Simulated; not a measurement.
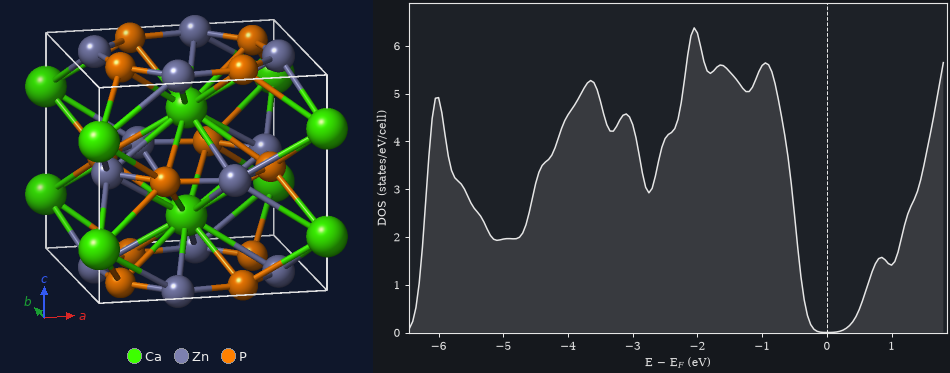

Density of states, beside the structure. Energies are counted from the Fermi level. The curve is built from the levels of the k mesh with Gaussians 0.3 eV wide, which also blur the band edges.

This input was run:

```
crystal:
  lattice:
    - [-3.8028749552, 3.8028749552, 3.6091850052]
    - [3.8028749552, -3.8028749552, 3.6091850052]
    - [3.8028749552, 3.8028749552, -3.6091850052]
  atoms:
    - { symbol: Ca, position: [0.25, 0.25, 0.0] }
    - { symbol: Ca, position: [0.75, 0.75, 0.0] }
    - { symbol: Zn, position: [0.6249278506, 0.1249278506, 0.7498557013] }
    - { symbol: Zn, position: [0.1249278506, 0.3750721494, 0.5] }
    - { symbol: Zn, position: [0.3750721494, 0.8750721494, 0.2501442987] }
    - { symbol: Zn, position: [0.8750721494, 0.6249278506, 0.5] }
    - { symbol: P, position: [0.6707133271, 0.8292866729, 0.5] }
    - { symbol: P, position: [0.1707133271, 0.6707133271, 0.8414266542] }
    - { symbol: P, position: [0.8292866729, 0.3292866729, 0.1585733458] }
    - { symbol: P, position: [0.3292866729, 0.1707133271, 0.5] }
kpoints:
  mp_grid: { grid: [6, 6, 6] }
  band_path:
    path:
      - [0.0, 0.0, 0.0]
      - [0.0, 0.0, 0.5]
      - [-0.5, 0.5, 0.5]
      - [0.4751822772, 0.4751822772, -0.4751822772]
      - [-0.4751822772, 0.5248177228, 0.4751822772]
      - [0.25, 0.25, 0.25]
      - [0.0, 0.5, 0.0]
    npoints: 1
hamiltonian:
  xc: r2scan
  dispersion: rvv10
scf:
  occupations: { method: fermi_dirac, width: 0.03 }
  n_extra_bands: 6
output:
  forces: true
  stress: true
  eigenvalues: true
  write_density: true
  write_potential: true
  elf: true
  volumetric_format: npy
```

Run as:
```bash
dft run input.yaml --threads 4 --pin off --max-ram 4608MiB --backend cpu --events-out ev --progress --plain --runs-dir out
```

### Metal or insulator, going by the density of states?

There is a gap; over the k points computed it is 0.88 eV (indirect; the smallest direct gap is 1.06 eV).

The r2SCAN+rVV10 single point behind this (10 atoms in its input) took 19 s (wall time) on 4 threads of AMD EPYC 7R43 (Zen 3), with a peak memory of 1.5 GiB. The host was shared with other jobs. The program was a development build.
